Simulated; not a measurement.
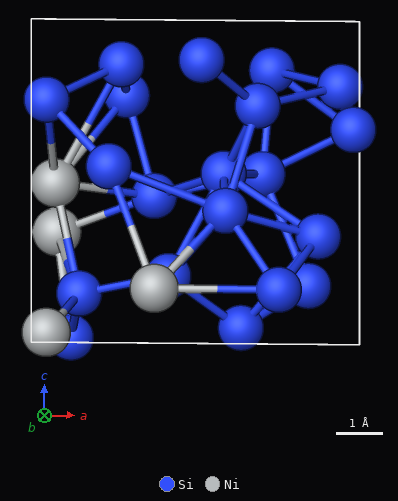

Starting frame of a dynamics run of an amorphous cell of composition Si$_{5}$Ni (24 atoms in the cell). Style: ball-and-stick. Shown: the simulation cell, along the b axis. Bonds to atoms that aren't drawn are left out.

Theory: DFT PBE, scalar-relativistic, plane waves, PAW.

Input
```yaml
crystal:
  lattice:
    - [7.161451, -0.050558, -0.027295]
    - [-0.050558, 7.136565, -0.221388]
    - [-0.027295, -0.221388, 7.06437]
  atoms:
    - { symbol: Si, position: [0.9409719022, 0.6310021005, 0.7976910132] }
    - { symbol: Si, position: [0.4174368369, 0.4028816971, 0.2076372488] }
    - { symbol: Si, position: [0.7046831213, 0.8773051293, 0.5255732429] }
    - { symbol: Si, position: [0.374550985, 0.8249519123, 0.4552691565] }
    - { symbol: Si, position: [0.6385719251, 0.5579563175, 0.0489769524] }
    - { symbol: Si, position: [0.5190650827, 0.1581760637, 0.8768661431] }
    - { symbol: Si, position: [0.7538735345, 0.0627239606, 0.1680861199] }
    - { symbol: Si, position: [0.2913735071, 0.8837799091, 0.7658102321] }
    - { symbol: Si, position: [0.7333200879, 0.9360286352, 0.846639214] }
    - { symbol: Si, position: [0.5914071106, 0.2192178128, 0.4108121576] }
    - { symbol: Si, position: [0.0463253994, 0.3395690965, 0.750522851] }
    - { symbol: Si, position: [0.8739322596, 0.3616852816, 0.3339221976] }
    - { symbol: Si, position: [0.2742347795, 0.5633086041, 0.861881253] }
    - { symbol: Si, position: [0.6897864621, 0.3859014457, 0.7363171573] }
    - { symbol: Si, position: [0.1203866994, 0.8173693512, 0.0149598048] }
    - { symbol: Si, position: [0.2359111811, 0.1798684701, 0.5460471607] }
    - { symbol: Si, position: [0.9811574509, 0.9955738464, 0.6646809348] }
    - { symbol: Si, position: [0.5860130444, 0.578687287, 0.5257965049] }
    - { symbol: Si, position: [0.84398734, 0.7632458446, 0.1806726266] }
    - { symbol: Si, position: [0.1457628202, 0.5357587092, 0.1517963053] }
    - { symbol: Ni, position: [0.0732071001, 0.6238770601, 0.4929004193] }
    - { symbol: Ni, position: [0.374394676, 0.0566415649, 0.1692876348] }
    - { symbol: Ni, position: [0.0779119729, 0.9528360985, 0.3417484642] }
    - { symbol: Ni, position: [0.0452141131, 0.144775067, 0.0304101035] }
  symmetry: { detect: false }
basis:
  ecutwfc: 320
  xc_grid: 1
kpoints:
  mp_grid: { grid: [1, 1, 1], shift: [0.25, 0.25, 0.25] }
hamiltonian:
  xc: pbe
scf:
  occupations: { method: fermi_dirac, width: 0.212 }
  lower_state_search: "off"
  convergence: { dr2_threshold: 1.0e-05 }
output:
  forces: true
  stress: true
md:
  timestep: 3.0
  n_steps: 24
  ensemble: nvt_langevin
  friction: 0.03
  temperature: 2460.0
  initial_velocities: maxwell_boltzmann
  seed: 40254
```

Run as
```bash
dft run input.yaml --threads 2 --pin off --max-ram 5120MiB --backend cpu --events-out ev --progress --plain --runs-dir out
```

Q: What does the trajectory do?

A: The mean temperature in the second half is 2622 K (standard deviation 254 K). The potential energy still changes at the end, so equilibrium isn't shown. The potential energy in the second half lies on average 25.9 meV per atom below the first frame. The mean pressure there is 12.8 GPa. In the second half of the run the atoms are, in the root-mean-square, this far from where they began (common drift taken out): Si 0.55 Å, Ni 0.32 Å. The run lasts only 72 fs, too short to tell vibration from diffusion. Bond changes: 3 Si–Si bonds form between 42 fs and 72 fs; 4 Si–Si bonds break between 45 fs and 54 fs.

Along the run:

```csv
time (fs),potential energy (meV/atom),T (K),p (GPa)
0.0,0.0,2358,10.5
6.0,-11.1,2116,10.1
12.0,-20.6,2270,10.3
18.0,-17.4,2298,10.7
24.0,-1.0,2222,11.5
30.0,15.5,2548,12.7
36.0,11.4,2843,13.4
42.0,-6.1,2963,13.9
48.0,-26.3,2686,13.3
54.0,-21.2,2438,13.1
60.0,-24.4,2178,12.5
66.0,-42.8,2617,12.0
72.0,-77.2,2924,11.4
```

The paths of the atoms:

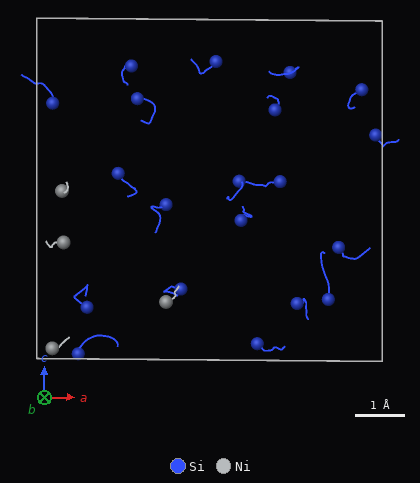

Limits of the set-up: the cutoff lies below the recommended one; the periodic images lie only 7.1 Å apart, so the values are limited by the cell's size; an element that often carries a moment was run without spin polarisation.

Timing: the PBE dynamics run behind this (24 atoms in its input) needed 1.7 min on 2 threads of Intel Xeon at 2.5 GHz (Skylake/Cascade Lake), with a peak memory of 0.48 GiB. The host was shared, so the time is rough. The program was a development build.
